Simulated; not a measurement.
**ScHg2S2: a trial structure relaxed**

Where does ScHg2S2 go from the start given, ThCr2Si2 type (I4/mmm, No. 139)?

Method: DFT PBE, scalar-relativistic, plane waves, PAW.

## 1. Starting point

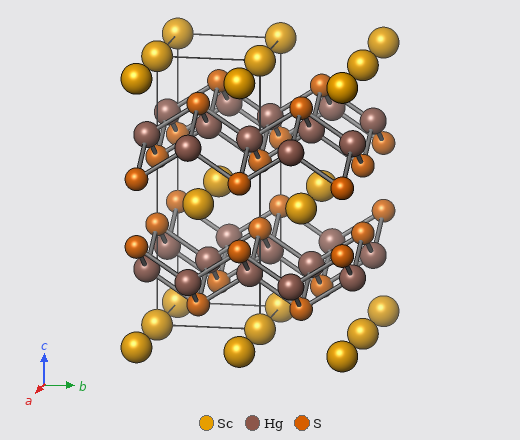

Start, viewed slightly off an axis; scandium amber, mercury brown, sulfur orange. 2×2×1 cells are drawn. Atoms on the faces are drawn again on the opposite ones. The cell drawn here is the conventional one.

As a file:

```cif
data_structure
_symmetry_space_group_name_H-M 'I4/mmm'
_symmetry_Int_Tables_number 139
_cell_length_a 4.3674
_cell_length_b 4.3674
_cell_length_c 11.4591
_cell_angle_alpha 90.000
_cell_angle_beta 90.000
_cell_angle_gamma 90.000
_cell_volume 218.58
loop_
_atom_site_label
_atom_site_type_symbol
_atom_site_symmetry_multiplicity
_atom_site_Wyckoff_symbol
_atom_site_fract_x
_atom_site_fract_y
_atom_site_fract_z
_atom_site_occupancy
Sc1 Sc 2 a 0.00000 0.00000 0.00000 1
Hg1 Hg 4 d 0.50000 0.00000 0.25000 1
S1 S 4 e 0.50000 0.50000 0.12600 1
```

## 2. Probe: one point at the start

input.yaml

```yaml
crystal:
  lattice:
    - [-2.1837158167, 2.1837158167, 5.7295514001]
    - [2.1837158167, -2.1837158167, 5.7295514001]
    - [2.1837158167, 2.1837158167, -5.7295514001]
  atoms:
    - { symbol: Sc, position: [0.0, 0.0, 0.0] }
    - { symbol: Hg, position: [0.25, 0.75, 0.5] }
    - { symbol: Hg, position: [0.75, 0.25, 0.5] }
    - { symbol: S, position: [0.626, 0.626, 0.0] }
    - { symbol: S, position: [0.374, 0.374, 0.0] }
basis:
  ecutwfc: 420
kpoints:
  mp_grid: { grid: [6, 6, 6] }
hamiltonian:
  xc: pbe
scf:
  occupations: { method: gaussian, width: 0.1 }
  lower_state_search: "off"
output:
  forces: true
  stress: true
  eigenvalues: true
```

Command:

```console
$ dft run input.yaml --threads 1 --pin off --max-ram 2560MiB --backend cpu --events-out ev --progress --plain --runs-dir out
```

Output, shortened:

```text
[...]
SCF converged after 7 iterations
Free energy (F): -31564.874917 eV
[...]
E sigma→0 (E₀):  -31564.858384 eV
Entropy (-TS):   -0.033067 eV (-6.613 meV/atom)
Fermi energy:    11.946543 eV
[...]
--- Forces (eV/Å), atoms counted from 1 ---
  atom   1  Sc     0.00000000    -0.00000000     0.00000000
  atom   2  Hg     0.00000000     0.00000000     0.00000000
  atom   3  Hg     0.00000000     0.00000000     0.00000000
  atom   4  S     -0.00000000    -0.00000000    -1.73217781
  atom   5  S      0.00000000    -0.00000000     1.73217781
[...]
--- Stress (GPa, compression-positive) ---
        7.777997       0.000000      -0.000000
        0.000000       7.777997      -0.000000
        0.000000      -0.000000       8.962755
  P = ⅓ Tr σ = 8.1729 GPa (81.729 kbar)
--- Band table (eV; the first three rows and the last of 30) ---
[...]
```

Wall time 7.7 s (1 thread of Arm Neoverse V1, shared host); peak memory 0.41 GiB.

From the probe: pressure 8.2 GPa, largest force 1.73 eV/Å, gap on this mesh none (metal). With stress or forces this large, a rough relaxation on a coarse mesh goes ahead of the careful one.

[end of part 1 of 3]
